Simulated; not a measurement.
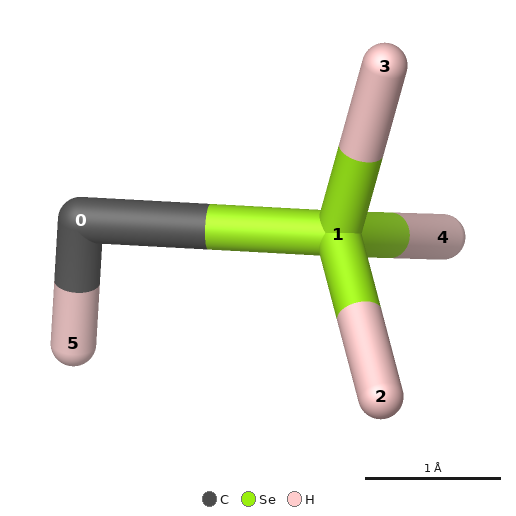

Starting geometry of the run. Atoms are numbered from 0, in the order of the input.

The calculation was set up as follows.

```yaml
crystal:
  periodic: [false, false, false]
  atoms:
    - {symbol: C, position_ang: [0.854284, 0.256776, 1.170710]}
    - {symbol: Se, position_ang: [-0.134368, -0.353467, -0.393802]}
    - {symbol: H, position_ang: [-1.611106, -0.436470, -0.089739]}
    - {symbol: H, position_ang: [0.390081, -1.735162, -0.703594]}
    - {symbol: H, position_ang: [0.123490, 0.554440, -1.572494]}
    - {symbol: H, position_ang: [0.369479, 1.197312, 1.233614]}
basis:
  gaussian: {orbitals: def2-SVP}
hamiltonian: {xc: pbe, dispersion: d4}
relax: {f_tol: 0.03, max_steps: 250}
```

Command:

```sh
dft run in.yaml --threads 2 --pin off --events-out ev --progress --plain --max-ram 4352MiB
```

Result (its end):

```
mean field -66424.71284295 eV, -2441.0631726910 hartree, gradient 1.4e-5 eV, S^2 0.000000; 1 other end points of the search recorded, 0 dependent functions left out
the calculation of the forces begins
reference -66424.71287132 eV, -2441.0631737335 hartree; 22, 22 occupied and 44, 44 virtual orbitals, 736 factors
Total energy: -66424.79647261 eV, -2441.0662460241 hartree
Atom 0 at     0.882629     0.217935     1.180727 Å, force    -0.002038     0.003304    -0.006215 eV/Å
Atom 1 at    -0.074660    -0.200543    -0.221434 Å, force     0.001540     0.002626     0.004545 eV/Å
Atom 2 at    -1.649141    -0.547150    -0.433974 Å, force     0.002845     0.000337    -0.000123 eV/Å
Atom 3 at     0.350739    -1.567271    -0.638382 Å, force    -0.001837    -0.002412    -0.000674 eV/Å
Atom 4 at    -0.102110     0.337215    -1.755602 Å, force     0.000800    -0.000214     0.002591 eV/Å
Atom 5 at     0.584403     1.243244     1.513360 Å, force    -0.001309    -0.003641    -0.000123 eV/Å
Dipole moment:    -0.328713    -0.097679    -0.451922 e Å
```

Time and hardware: the run behind this (6 atoms in its input) took 9.5 s of wall time on 2 threads of Intel Xeon Platinum 8259CL. The host was shared, so the time is rough. The program was a development build.
